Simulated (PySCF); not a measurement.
**NMR shielding calculation of C6H4F2O2**

The run: NMR shielding calculation of C6H4F2O2. Method and program: GIAO PBE0/pcSseg-1 NMR shielding, non-relativistic, gas phase (PySCF 2.14.0).

The geometry comes from this level: GFN2-xTB. Figures and captions count atoms from 1; the log counts them from 0 in places.

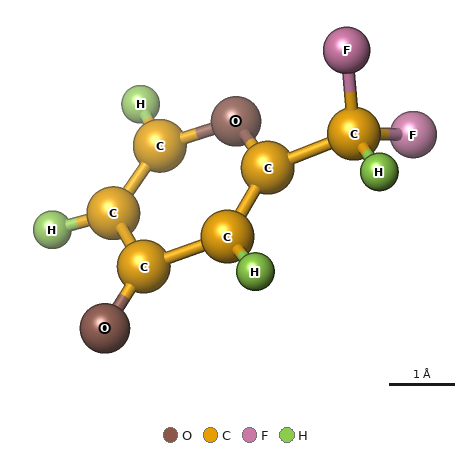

Fig. 1: The structure (ball-and-stick view, seen at a tilt). Bond lengths as drawn: C–C 1.34 to 1.51 Å, C–F 1.35 Å, C–H 1.08 to 1.10 Å and C–O 1.21 to 1.34 Å.

**The input**
```
{"job": {"xc": "PBE0", "basis": "pcSseg-1", "kind": "nmr", "pop": false}, "charge": 0, "multiplicity": 1}
O      2.205808    -1.940135    -0.654799
C      1.504196    -0.998778    -0.347701
C      2.009995     0.318268     0.042912
C      1.171983     1.311860     0.370090
O     -0.163986     1.202160     0.371499
C     -0.694000     0.016834     0.021801
C     -2.208169     0.020947     0.063154
F     -2.705909     0.964405    -0.768251
F     -2.651070     0.328983     1.303342
C      0.035319    -1.055675    -0.326417
H      3.076745     0.466134     0.060199
H      1.487809     2.302522     0.665537
H     -2.633572    -0.952217    -0.224091
H     -0.435825    -1.985782    -0.599442
```

The first line tells a small driver script what to run in PySCF; the rest is the geometry in Å.

Run as:
```bash
OMP_NUM_THREADS=1 python <driver script> task.json out
```

**Output**
```
coarse grid: 13344 points
cycle   1  E = -580.1459553672  dE =  2.073e+00  |g| = 1.105e+00  |ddm| = 3.658e+00
cycle   2  E = -577.2316026453  dE =  2.914e+00  |g| = 3.034e+00  |ddm| = 3.644e+00
cycle   3  E = -580.1951176419  dE = -2.964e+00  |g| = 8.960e-01  |ddm| = 3.507e+00
cycle   4  E = -580.3698618769  dE = -1.747e-01  |g| = 2.119e-01  |ddm| = 7.332e-01
cycle   5  E = -580.3746104025  dE = -4.749e-03  |g| = 1.828e-01  |ddm| = 3.418e-01
cycle   6  E = -580.3816962210  dE = -7.086e-03  |g| = 4.088e-02  |ddm| = 1.707e-01
cycle   7  E = -580.3820332238  dE = -3.370e-04  |g| = 1.369e-02  |ddm| = 4.354e-02
cycle   8  E = -580.3820687110  dE = -3.549e-05  |g| = 2.985e-03  |ddm| = 1.285e-02
cycle   9  E = -580.3820708450  dE = -2.134e-06  |g| = 9.829e-04  |ddm| = 4.589e-03
final grid: 134360 points
cycle  10  E = -580.4749906032  dE = -2.748e-05  |g| = 1.440e-02  |ddm| = 3.379e-02
cycle  11  E = -580.4748955850  dE =  9.502e-05  |g| = 2.690e-02  |ddm| = 3.519e-02
cycle  12  E = -580.4750280157  dE = -1.324e-04  |g| = 2.734e-03  |ddm| = 2.632e-02
cycle  13  E = -580.4750293176  dE = -1.302e-06  |g| = 5.901e-04  |ddm| = 2.680e-03
cycle  14  E = -580.4750293674  dE = -4.978e-08  |g| = 2.612e-04  |ddm| = 6.844e-04
cycle  15  E = -580.4750293812  dE = -1.385e-08  |g| = 1.061e-04  |ddm| = 3.231e-04
cycle  16  E = -580.4750293839  dE = -2.670e-09  |g| = 1.325e-05  |ddm| = 9.707e-05
cycle  17  E = -580.4750293839  dE = -3.320e-11  |g| = 5.680e-06  |ddm| = 1.533e-05
```

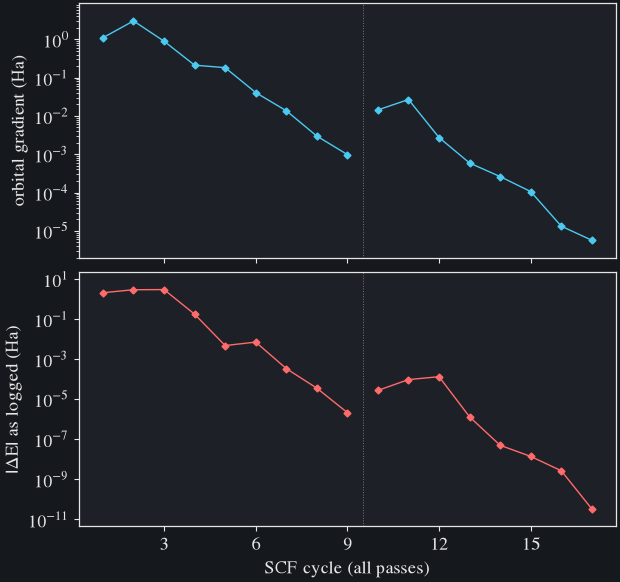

Fig. 2: Convergence of the self-consistent field: orbital gradient and size of the energy change against the SCF cycle. The dotted line marks the change from a coarse to the final integration grid. The first 9 cycles use a coarse grid, the final grid takes over at cycle 10, and the field converges after 17 cycles in all.

```
converged SCF energy = -580.4750293839

GIAO shielding tensors (ppm)
atom      isotropic    diamagn.    paramagn.     s11        s22        s33       span
  0 O     -230.295     397.402    -627.697   -753.468   -298.301    360.885   1114.353
  1 C        9.959     243.663    -233.704    -81.989     -6.186    118.051    200.040
  2 C       60.127     260.154    -200.027    -33.537     67.697    146.220    179.757
  3 C       26.635     249.655    -223.020    -78.792     49.690    109.008    187.800
  4 O      113.993     398.258    -284.264    -26.902     13.521    355.361    382.263
  5 C       22.905     255.695    -232.789    -77.882     40.504    106.095    183.977
  6 C       67.121     235.904    -168.783     54.370     69.755     77.239     22.869
  7 F      305.198     469.019    -163.821    200.930    325.967    388.698    187.768
  8 F      305.197     469.028    -163.831    200.921    325.975    388.696    187.775
  9 C       59.970     258.798    -198.827    -28.955     66.192    142.673    171.628
 10 H       25.229      30.042      -4.813     24.078     24.273     27.336      3.258
 11 H       23.867      28.848      -4.981     20.451     24.313     26.838      6.386
 12 H       25.225      27.256      -2.031     23.366     23.634     28.675      5.310
 13 H       25.281      32.871      -7.590     23.172     23.899     28.771      5.599
```

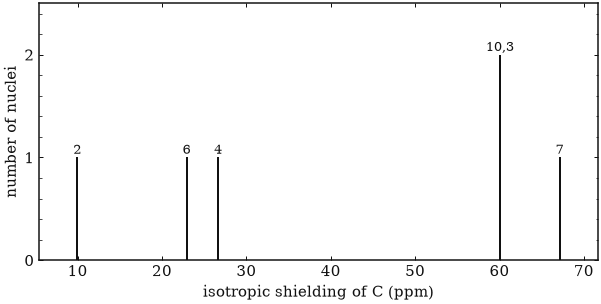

Fig. 3: Isotropic shieldings of the carbon nuclei in this fixed geometry, labelled by atom number; shielding grows to the right, so chemical shift grows to the left. The least shielded is C2 (10.0 ppm), the most shielded C7 (67.1 ppm).

**Results in brief**

| quantity | value |
| --- | --- |
| outcome | converged |
| total energy | −580.475029 hartree |
| HOMO | −7.54 eV |
| LUMO | −1.71 eV |
| dipole moment | 1.75 D |
| isotropic shielding, O | −230.3 to 114.0 ppm |
| isotropic shielding, C | 10.0 to 67.1 ppm |
| isotropic shielding, F | 305.2 ppm |
| isotropic shielding, H | 23.9 to 25.3 ppm |
| hardware | 1 CPU thread, shared host |
| wall time | 22 s |
| peak memory | 0.82 GiB |

Hardware used: one thread of Arm Neoverse V2. The machine was shared with other jobs.
